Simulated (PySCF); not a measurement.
## Single-point calculation of SiH$_{4}$S

- system: SiH$_{4}$S, multiplicity 3, SMILES [SiH3]S
- method: PBE/STO-6G, UKS (PySCF 2.14.0)

The geometry is that of the parent species in another charge or spin state. The geometry comes from this level: PBE0-D4/def2-TZVP.

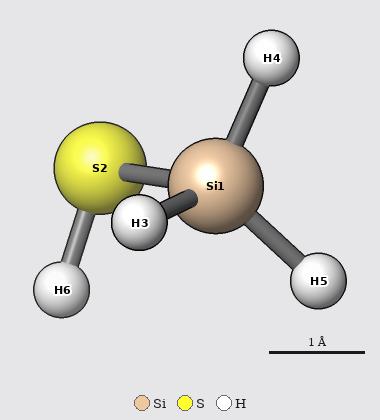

Figure 1. The input geometry (ball-and-stick view, seen at a tilt; atoms are numbered from 1 in the order of the input).

The input (run.py)
```python
from pyscf import gto, dft

mol = gto.M(
    atom='start.xyz',
    spin=2,
    verbose=3,
    max_memory=1860,
    basis='sto-6g',
)

ks = dft.UKS(mol)
ks.xc = 'pbe'
ks.conv_tol = 1e-10
ks.grids.level = 5
ks.kernel()
if not ks.converged:
    ks = ks.newton().run(ks.mo_coeff, ks.mo_occ)

e_final = ks.e_tot
print('E = %.10f Eh' % e_final)
```

File start.xyz
```
6

Si    -0.169800    -0.263400    -0.436000
S      0.907300    -0.012600     1.392800
H     -1.629800    -0.074300    -0.241600
H      0.108600    -1.658300    -0.852500
H      0.299800     0.681200    -1.481100
H      0.526100     1.263300     1.572300
```

Hardware: 1 thread of Arm Neoverse V2, 24 GiB of memory available, shared host.

Run as:
```bash
OMP_NUM_THREADS=1 python run.py
```

Log
```
WARN: HOMO 0.0777868004950309 >= LUMO -0.2484131974099

WARN: HOMO 0.158505757091444 >= LUMO -0.107306140466381

WARN: HOMO 0.165389854319676 >= LUMO -0.0965906162972889

WARN: HOMO 0.17280508009585 >= LUMO -0.103090037464429

WARN: HOMO 0.171163953555849 >= LUMO -0.104307799216448

WARN: HOMO 0.170908427958121 >= LUMO -0.104754703044361

WARN: HOMO 0.170917308604405 >= LUMO -0.104659180434438

WARN: HOMO 0.170895229020096 >= LUMO -0.104684041962904

WARN: HOMO 0.170899063225877 >= LUMO -0.104659884546983

WARN: HOMO 0.170899894735018 >= LUMO -0.104661167925918

WARN: HOMO 0.170899560567182 >= LUMO -0.10466212221022

WARN: HOMO 0.170899569887013 >= LUMO -0.104662040721547

converged SCF energy = -687.019852241166  <S^2> = 2.0009635  2S+1 = 3.0006423
E = -687.0198522412 Eh
```

Summary

| quantity | value |
| --- | --- |
| outcome | converged |
| total energy | −687.019852 hartree |
| basis functions | 22 |
| ⟨S²⟩ | 2.001 |
| dipole moment | 1.53 D |
| wall time | 6 s |
| peak memory | 0.22 GiB |
